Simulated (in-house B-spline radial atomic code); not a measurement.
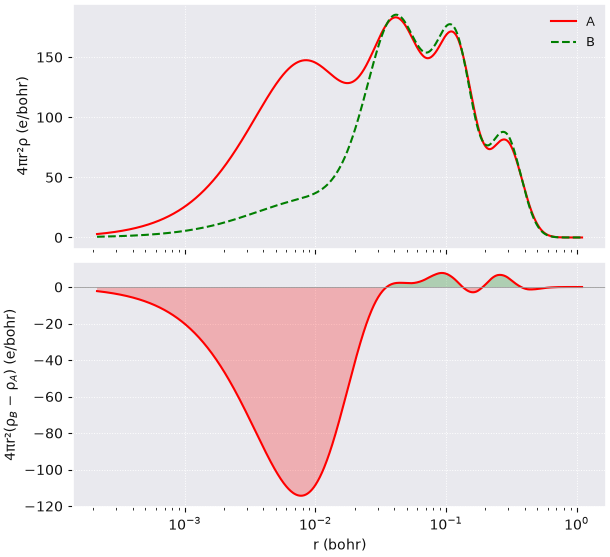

Two charge states of plutonium were computed: Pu⁴⁹⁺ in [Ar] 3d10 4s2 4p5 4d10 (4p1/2: 2, 4p3/2: 3); Pu⁵⁰⁺ in 2s2 2p6 3s2 3p6 3d10 4s2 4p6 4d10. Method: Dirac-Hartree-Fock, average of configuration, Fermi nucleus, basis-set limit; computed with an in-house B-spline radial code.

The plot shows both radial densities and the radial density of run B less that of run A; on the logarithmic r axis, areas aren't charges.

Assign A and B and describe the change of the density.

A is Pu⁴⁹⁺ in [Ar] 3d10 4s2 4p5 4d10 (4p1/2: 2, 4p3/2: 3); B is Pu⁵⁰⁺ in 2s2 2p6 3s2 3p6 3d10 4s2 4p6 4d10. B holds 1.1 electrons more than A where the difference is positive (most at r = 0.093 bohr) and 2.1 electrons fewer where it is negative (most at r = 0.0078 bohr), a net change of −1. The energy of B less that of A is 248.5 keV.

Of two timed runs behind this, the shorter took 0.3 s of wall time and the longer 0.33 s, on one thread (processor not recorded).
